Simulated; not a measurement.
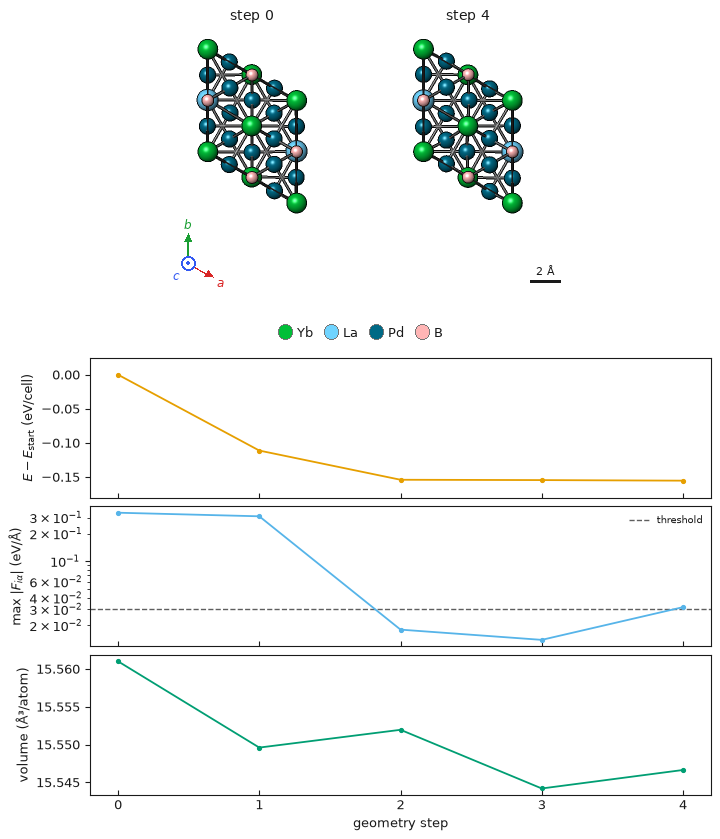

First and last geometry of a relaxation of crystalline LaYb₃B₄Pd₁₂ (a generated structure, set up in P1), with the history of the run. The picture is a ball-and-stick view of the cell of the calculation, seen along the c axis.

All numbers below come from DFT PBEsol, scalar-relativistic, plane waves, PAW. (plane-wave cutoff 420 eV; k-point mesh 4 × 4 × 4; occupations gaussian; smearing width 0.05 eV; collinear spin; cell and atoms relaxed; force threshold 0.03 eV/Å; at most 45 steps)

### What do the curves and the structures tell?

The run was cut off at its time limit before the relaxation converged, so the last structure is only a point on the way. The atom that moves furthest relative to the cell is a Pd atom (0.098 Å along −a). Largest moves by element: Pd 0.098 Å, B 0.043 Å, La 0.043 Å, Yb 0.030 Å. The drawn cell changes as follows: a = b 7.394 → 7.396 Å (0.0 %), c 7.394 → 7.387 Å (−0.1 %); the volume changes by −0.1 %. Near-neighbour distances that change, for instance: La–Pd 2.969 → 3.093 Å, Pd–Yb 3.060 → 2.948 Å, Pd–Yb 3.038 → 2.938 Å, La–Pd 2.991 → 3.091 Å. Bond angles that change, for instance: Pd–B–Pd 89.3° → 93.7°, Pd–B–Pd 91.1° → 87.2°, La–Pd–B 91.2° → 87.4°. After 4 geometry steps the energy has fallen by 0.155 eV per cell of the calculation. Largest force component: 0.34 eV/Å at the start, 0.032 eV/Å at the end. Pressure: 0.05 GPa at the start and 0.02 GPa at the end. Cost: 26 min on 8 threads of Arm Neoverse V1, with other jobs on the host, peak memory 4.4 GiB.

Limits of the set-up: 4f states are treated without a Hubbard U.
